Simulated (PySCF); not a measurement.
# C4H11BOS: a tour of settings, part 2 of 2

PySCF 2.14.0. Atoms count from 0. The steps go on from the part before.

## Step 4: NMR shieldings: PBE0/pcSseg-1

Job settings and geometry (Å):

```
{"job": {"kind": "nmr", "xc": "PBE0", "basis": "pcSseg-1", "pop": true, "scf": {"conv": 1e-11, "aux": "def2-universal-jkfit"}}, "charge": 0, "multiplicity": 1}
C     -1.625559     1.251536     0.529097
B     -1.168968     0.151967    -0.491544
C     -2.064966    -1.097283    -0.833307
C      0.317112     0.209732    -1.012359
S      1.308590    -0.825426     0.193471
C      2.963616    -0.251404    -0.415547
O      1.148916    -0.208846     1.511157
H     -0.991175     1.133830     1.411443
H     -1.450348     2.267023     0.177369
H     -2.660259     1.180147     0.852734
H     -3.114847    -0.842905    -0.960323
H     -2.023647    -1.785101     0.012324
H     -1.743749    -1.654390    -1.710475
H      0.497291    -0.267684    -1.972978
H      0.763463     1.201022    -1.005946
H      3.721728    -0.761814     0.169928
H      3.063097    -0.513351    -1.462440
H      3.050946     0.819266    -0.269019
```

Method: GIAO PBE0/pcSseg-1 NMR shielding, non-relativistic, gas phase.

The program printed:

```text
final grid: 138088 points
cycle   1  E = -656.5835520295  dE =  8.236e-01  |g| = 9.609e-01  |ddm| = 3.739e+00
cycle   2  E = -655.8545572673  dE =  7.290e-01  |g| = 2.089e+00  |ddm| = 3.637e+00
cycle   3  E = -656.7470832101  dE = -8.925e-01  |g| = 3.313e-01  |ddm| = 3.133e+00
cycle   4  E = -656.7725830989  dE = -2.550e-02  |g| = 9.112e-02  |ddm| = 4.150e-01
cycle   5  E = -656.7744964135  dE = -1.913e-03  |g| = 2.168e-02  |ddm| = 1.069e-01
cycle   6  E = -656.7746053889  dE = -1.090e-04  |g| = 6.658e-03  |ddm| = 2.867e-02
cycle   7  E = -656.7746166506  dE = -1.126e-05  |g| = 1.445e-03  |ddm| = 8.250e-03
cycle   8  E = -656.7746171630  dE = -5.125e-07  |g| = 4.332e-04  |ddm| = 2.181e-03
cycle   9  E = -656.7746172088  dE = -4.582e-08  |g| = 1.432e-04  |ddm| = 5.360e-04
cycle  10  E = -656.7746172140  dE = -5.149e-09  |g| = 3.985e-05  |ddm| = 2.002e-04
cycle  11  E = -656.7746172144  dE = -3.940e-10  |g| = 1.581e-05  |ddm| = 5.233e-05
cycle  12  E = -656.7746172145  dE = -7.140e-11  |g| = 3.162e-06  |ddm| = 2.460e-05
cycle  13  E = -656.7746172145  dE =  0.000e+00  |g| = 1.115e-06  |ddm| = 7.193e-06
converged SCF energy = -656.7746172145

GIAO shielding tensors (ppm)
atom      isotropic    diamagn.    paramagn.     s11        s22        s33       span
  0 C      165.400     253.623     -88.223    136.568    175.217    184.417     47.849
  1 B       13.604     188.837    -175.233    -57.275    -23.637    121.725    179.000
  2 C      170.739     252.658     -81.920    152.319    171.761    188.135     35.816
  3 C      121.331     261.643    -140.312     87.968    117.277    158.749     70.781
  4 S      178.568    1054.939    -876.371     25.254     79.526    430.924    405.670
  5 C      134.839     254.881    -120.042    103.246    117.024    184.246     81.000
  6 O      254.386     401.145    -146.759      7.255    296.567    459.335    452.080
  7 H       30.534      32.064      -1.531     26.863     29.401     35.337      8.475
  8 H       30.639      31.188      -0.549     26.433     29.492     35.993      9.560
  9 H       30.561      30.785      -0.224     26.797     29.269     35.617      8.821
 10 H       30.390      29.422       0.968     26.221     29.176     35.772      9.551
 11 H       30.820      30.794       0.026     27.951     28.858     35.651      7.701
 12 H       30.669      31.252      -0.583     26.593     30.026     35.389      8.796
 13 H       29.389      34.774      -5.385     25.973     29.168     33.025      7.051
 14 H       28.661      35.828      -7.166     25.737     29.987     30.261      4.524
 15 H       28.900      29.076      -0.176     25.758     26.786     34.155      8.397
 16 H       29.703      30.701      -0.997     26.394     27.639     35.077      8.682
 17 H       29.209      31.435      -2.226     26.690     28.362     32.574      5.884
```

It took 27 s on 1 thread of Arm Neoverse V2, shared host; peak memory 0.91 GiB.

Shifts follow as δ = σ(reference) − σ, with reference shieldings (ppm) from runs at the same level and on the same kind of geometry: ¹H TMS 31.72, ¹³C TMS 186.9, ¹⁷O H2O 336.1, ¹¹B BF3·OEt2 100.1, ³³S CS2 504. The references are single molecules in the gas phase, so shifts against H2O, NH3, PH3, H3PO4 or CFCl3 are not on the usual liquid scales and can be off by tens of ppm. Atoms listed in one row are averaged.

| atoms | environment | σ (ppm) | δ (ppm) | δ scaled to CDCl3 |
| --- | --- | --- | --- | --- |
| C3 | sp3 CH2 bonded to B and S | 121.3 | 65.6 | 57.7 |
| C5 | methyl carbon bonded to S | 134.8 | 52.1 | 44.5 |
| C0, C2 | methyl carbon bonded to B | 168.1 | 18.9 | 16.5 |
| H14 | hydrogen on an sp3 CH2 bonded to B and S | 28.66 | 3.06 | 2.99 |
| H15, H16, H17 | hydrogen on a methyl carbon bonded to S | 29.27 | 2.45 | 2.41 |
| H13 | hydrogen on an sp3 CH2 bonded to B and S | 29.39 | 2.33 | 2.30 |
| H7, H8, H9, H10, H11, H12 | hydrogen on a methyl carbon bonded to B | 30.60 | 1.11 | 1.16 |
| B1 | boron bonded to 3 C | 13.6 | 86.5 | – |
| S4 | sulfoxide sulfur | 179 | 325 | – |
| O6 | S=O oxygen | 254.4 | 81.7 | – |

The scaled column applies a straight-line fit of computed shieldings to shifts measured in CDCl3, with any fitted terms for Cl, Br or S neighbours (root-mean-square error 0.16 ppm for H, 1.9 ppm for C).

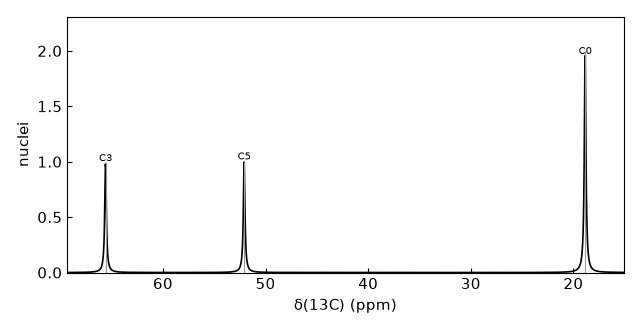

¹³C lines at the computed shifts, without couplings. Lines are broadened to a width of 0.19 ppm (Lorentzian).

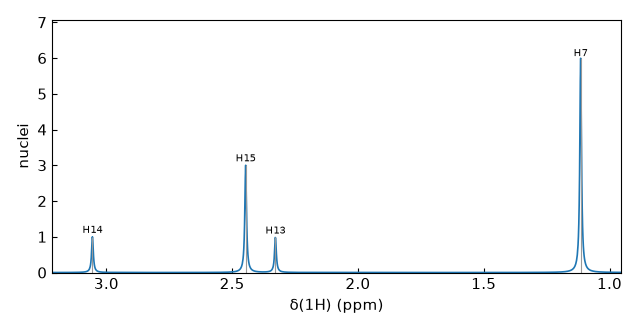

¹H lines at the computed shifts, without couplings. Lines are broadened to a width of 0.01 ppm (Lorentzian).

The run also stored atomic charges by several schemes (e):

| atoms | Mulliken | IAO | Hirshfeld | ESP fit |
| --- | --- | --- | --- | --- |
| C0, C2 | -0.49 | -0.58 | -0.20 | -0.64 |
| B1 | 0.45 | 0.34 | 0.20 | 0.71 |
| C3 | -0.58 | -0.55 | -0.16 | -0.74 |
| S4 | 0.57 | 1.10 | 0.35 | 0.35 |
| C5 | -0.39 | -0.57 | -0.13 | -0.49 |
| O6 | -0.62 | -0.90 | -0.35 | -0.43 |

ESP fit charges:

C0 -0.48; B1 0.71; C2 -0.80; C3 -0.74; S4 0.35; C5 -0.49; O6 -0.43; H7 0.14; H8 0.09; H9 0.08; H10 0.19; H11 0.20; H12 0.17; H13 0.23; H14 0.23; H15 0.20; H16 0.15; H17 0.19

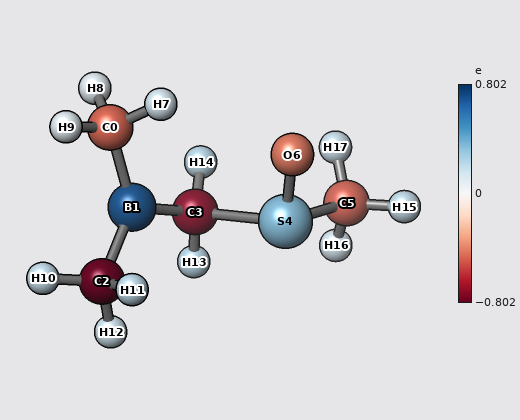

ESP fit charges, as colours on the atoms.

Mayer bond orders: C0–B1 1.08, B1–C2 1.08, B1–C3 0.92, C3–S4 0.87, S4–C5 0.91, S4–O6 1.51.

## Step 5: Shielding tensors: KT3/3-21G

The job, as its differences from that of step 4:

```diff
@@ -1,2 +1,2 @@
-{"job": {"kind": "nmr", "xc": "PBE0", "basis": "pcSseg-1", "pop": true, "scf": {"conv": 1e-11, "aux": "def2-universal-jkfit"}}, "charge": 0, "multiplicity": 1}
+{"job": {"kind": "nmr", "xc": "KT3", "basis": "3-21G", "pop": false, "grid": 1}, "charge": 0, "multiplicity": 1}
 C     -1.625559     1.251536     0.529097
```

Method: GIAO KT3/3-21G NMR shielding, non-relativistic, gas phase.

The program printed:

```text
final grid: 64592 points
cycle   1  E = -660.3607660489  dE =  4.587e-01  |g| = 1.097e+00  |ddm| = 4.135e+00
cycle   2  E = -656.8341703780  dE =  3.527e+00  |g| = 3.254e+00  |ddm| = 7.449e+00
cycle   3  E = -660.4242196879  dE = -3.590e+00  |g| = 8.384e-01  |ddm| = 7.295e+00
cycle   4  E = -660.6266896817  dE = -2.025e-01  |g| = 1.591e-01  |ddm| = 1.411e+00
cycle   5  E = -660.6320041671  dE = -5.314e-03  |g| = 9.019e-02  |ddm| = 3.098e-01
cycle   6  E = -660.6342548929  dE = -2.251e-03  |g| = 2.004e-02  |ddm| = 1.600e-01
cycle   7  E = -660.6343605529  dE = -1.057e-04  |g| = 5.603e-03  |ddm| = 3.704e-02
cycle   8  E = -660.6343690691  dE = -8.516e-06  |g| = 2.530e-03  |ddm| = 1.255e-02
cycle   9  E = -660.6343704677  dE = -1.399e-06  |g| = 1.281e-03  |ddm| = 3.442e-03
cycle  10  E = -660.6343708367  dE = -3.690e-07  |g| = 3.742e-04  |ddm| = 1.938e-03
cycle  11  E = -660.6343708692  dE = -3.250e-08  |g| = 6.088e-05  |ddm| = 5.890e-04
cycle  12  E = -660.6343708704  dE = -1.219e-09  |g| = 1.755e-05  |ddm| = 1.700e-04
cycle  13  E = -660.6343708705  dE = -9.504e-11  |g| = 4.088e-06  |ddm| = 3.529e-05
converged SCF energy = -660.6343708705

GIAO shielding tensors (ppm)
atom      isotropic    diamagn.    paramagn.     s11        s22        s33       span
  0 C      186.160     254.319     -68.159    163.108    194.508    200.863     37.755
  1 B       56.279     181.099    -124.820      2.126     27.496    139.215    137.089
  2 C      190.582     252.999     -62.417    177.257    191.114    203.375     26.118
  3 C      153.345     259.575    -106.230    122.933    150.421    186.680     63.747
  4 S      344.333    1046.686    -702.353    195.205    271.288    566.507    371.302
  5 C      164.344     261.918     -97.574    139.949    147.025    206.058     66.108
  6 O      209.803     398.665    -188.863    -98.740    305.963    422.185    520.925
  7 H       32.386      30.210       2.176     29.240     31.398     36.520      7.280
  8 H       32.068      31.711       0.357     28.285     30.547     37.371      9.086
  9 H       31.995      31.995      -0.001     28.565     30.188     37.230      8.665
 10 H       31.975      31.123       0.852     28.035     30.452     37.438      9.403
 11 H       32.473      30.325       2.148     29.896     30.873     36.649      6.753
 12 H       32.207      31.603       0.604     28.267     31.579     36.774      8.508
 13 H       30.316      34.629      -4.313     26.697     29.753     34.496      7.799
 14 H       30.369      34.217      -3.848     26.294     31.566     33.246      6.952
 15 H       31.133      33.007      -1.874     27.831     28.560     37.009      9.178
 16 H       30.817      32.888      -2.072     27.160     28.696     36.593      9.433
 17 H       31.411      32.311      -0.899     28.298     30.460     35.475      7.177
```

Wall time 8 s (1 thread of Arm Neoverse V2, shared host); peak memory 0.61 GiB.

This run: σ C3 153.3, C5 164.3, C0 188.4, B1 56.3, H13 30.32, H14 30.37 ppm (means over like atoms).

## Step 6: Nuclear shieldings: mPW1PW91/6-31G*

The job, as its differences from that of step 5:

```diff
@@ -1,2 +1,2 @@
-{"job": {"kind": "nmr", "xc": "KT3", "basis": "3-21G", "pop": false, "grid": 1}, "charge": 0, "multiplicity": 1}
+{"job": {"kind": "nmr", "xc": "mPW1PW91", "basis": "6-31G*", "pop": false, "scf": {"aux": "def2-qzvpp-jkfit"}}, "charge": 0, "multiplicity": 1}
 C     -1.625559     1.251536     0.529097
```

Level: GIAO mPW1PW91/6-31G* NMR shielding, non-relativistic, gas phase.

The program printed:

```text
final grid: 138088 points
cycle   1  E = -657.0070912849  dE =  8.259e-01  |g| = 9.564e-01  |ddm| = 3.889e+00
cycle   2  E = -656.2399407992  dE =  7.672e-01  |g| = 2.105e+00  |ddm| = 4.258e+00
cycle   3  E = -657.1788627889  dE = -9.389e-01  |g| = 3.322e-01  |ddm| = 3.626e+00
cycle   4  E = -657.2054989822  dE = -2.664e-02  |g| = 8.882e-02  |ddm| = 4.806e-01
cycle   5  E = -657.2074085425  dE = -1.910e-03  |g| = 2.168e-02  |ddm| = 1.194e-01
cycle   6  E = -657.2075342748  dE = -1.257e-04  |g| = 5.509e-03  |ddm| = 3.260e-02
cycle   7  E = -657.2075424371  dE = -8.162e-06  |g| = 1.174e-03  |ddm| = 7.542e-03
cycle   8  E = -657.2075428068  dE = -3.697e-07  |g| = 3.962e-04  |ddm| = 2.212e-03
cycle   9  E = -657.2075428484  dE = -4.159e-08  |g| = 1.189e-04  |ddm| = 5.437e-04
cycle  10  E = -657.2075428521  dE = -3.763e-09  |g| = 3.507e-05  |ddm| = 1.797e-04
cycle  11  E = -657.2075428524  dE = -2.979e-10  |g| = 1.739e-05  |ddm| = 5.448e-05
converged SCF energy = -657.2075428524

GIAO shielding tensors (ppm)
atom      isotropic    diamagn.    paramagn.     s11        s22        s33       span
  0 C      176.811     252.127     -75.316    152.334    185.651    192.449     40.114
  1 B       35.031     191.806    -156.775    -27.632      1.757    130.968    158.600
  2 C      180.999     250.536     -69.538    166.006    182.217    194.773     28.768
  3 C      136.045     258.678    -122.633    107.170    130.449    170.516     63.346
  4 S      232.095    1052.162    -820.067     91.682    132.105    472.497    380.814
  5 C      149.012     257.798    -108.785    119.404    134.251    193.381     73.976
  6 O      275.068     397.685    -122.617     40.017    317.082    468.104    428.087
  7 H       31.310      31.027       0.282     27.725     30.463     35.741      8.016
  8 H       31.373      31.158       0.215     27.251     30.555     36.312      9.061
  9 H       31.275      30.909       0.366     27.532     30.272     36.023      8.491
 10 H       31.148      29.668       1.480     27.111     30.198     36.135      9.024
 11 H       31.557      30.199       1.358     28.983     29.719     35.969      6.987
 12 H       31.400      30.814       0.585     27.371     31.041     35.787      8.416
 13 H       30.021      33.405      -3.385     26.638     30.011     33.413      6.775
 14 H       29.250      34.502      -5.252     26.313     30.584     30.852      4.539
 15 H       29.952      30.050      -0.098     26.980     28.059     34.816      7.836
 16 H       30.579      31.244      -0.665     27.323     28.906     35.508      8.185
 17 H       30.145      31.728      -1.583     27.479     29.644     33.312      5.834
```

Wall time 14 s (1 thread of Arm Neoverse V2, shared host); peak memory 0.8 GiB.

This run: σ C3 136.0, C5 149.0, C0 178.9, B1 35.0, H14 29.25, H13 30.02 ppm (means over like atoms).

## Step 7: Side by side: NMR shifts

Shifts (ppm) of some atoms, chosen among heavy atoms and hydrogens apart, means over like atoms, with basis size and wall time:

| run | C3 | C5 | C0 | H14 | H15 | H13 | O6 | functions | time |
| --- | --- | --- | --- | --- | --- | --- | --- | --- | --- |
| PBE0/pcSseg-1 | 65.6 | 52.1 | 18.9 | 3.06 | 2.45 | 2.33 | 81.7 | 181 | 27 s |
| KT3/3-21G | 52.9 | 41.9 | 17.9 | 3.03 | 2.28 | 3.09 | 109.6 | 89 | 8 s |
| mPW1PW91/6-31G* | 59.9 | 46.9 | 17.0 | 3.20 | 2.22 | 2.43 | 50.0 | 124 | 14 s |

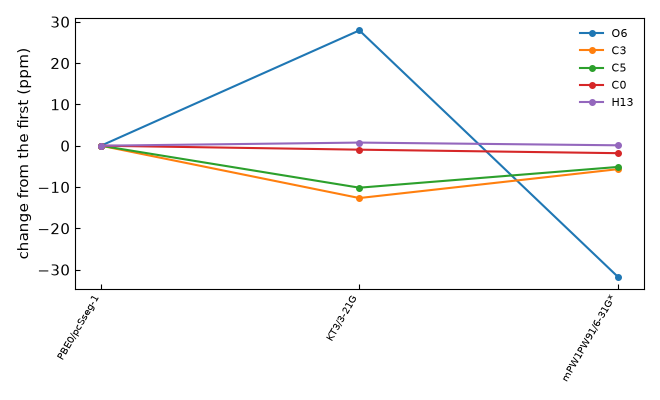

How five of the tabulated atoms move from run to run.

## Step 8: What came out

What follows sums up all 2 parts.

| quantity | value |
| --- | --- |
| lowest singlet (PBE/IGLO-II) | 3.74 eV (332 nm), f = 0.019 |
| brightest single state of those computed | state 4, 5.61 eV, f = 0.077 |
| surface potential, least and greatest | -1.77 V and 1.19 V |
| ¹³C shifts against TMS (PBE0/pcSseg-1, means over atoms taken as alike) | 65.6, 52.1, 18.9 ppm |
| ¹H shifts against TMS (PBE0/pcSseg-1, means over atoms taken as alike) | 3.06, 2.45, 2.33, 1.11 ppm |
| ¹¹B shifts against BF3·OEt2 (PBE0/pcSseg-1) | 86.5 ppm |
| ³³S shifts against CS2 (PBE0/pcSseg-1) | 325 ppm |
| ¹⁷O shifts against H2O (PBE0/pcSseg-1) | 81.7 ppm |
| range of the shift of O6 | 50.0 to 109.6 ppm |
| property runs in this session | 5, of which 1 failed and 0 gave unsound results |

In words: Single values in the summary come from the first run of each kind that ended normally (PBE0/pcSseg-1; PBE/IGLO-II), which need not be the best level. The first singlet state (HOMO→LUMO 0.97) lies at 3.74 eV and is weak; of the 6 states computed, the strongest absorption comes from state 4 at 5.61 eV. States above −ε(HOMO) lie where TDDFT describes them poorly and they hang on the basis; the brightest is among them. By nearest atom (PBE/IGLO-II), the HOMO sits on O6 52 %; S4 27 % and the LUMO on B1 50 %; S4 12 %. At PBE0/pcSseg-1: The widest tensor belongs to O6: span 452 ppm, with a paramagnetic part of -147 ppm. Among the atoms with a shift in every run: Across the 3 runs the shift of O6 moves most, between 50.0 (mPW1PW91/6-31G*) and 109.6 ppm (KT3/3-21G).
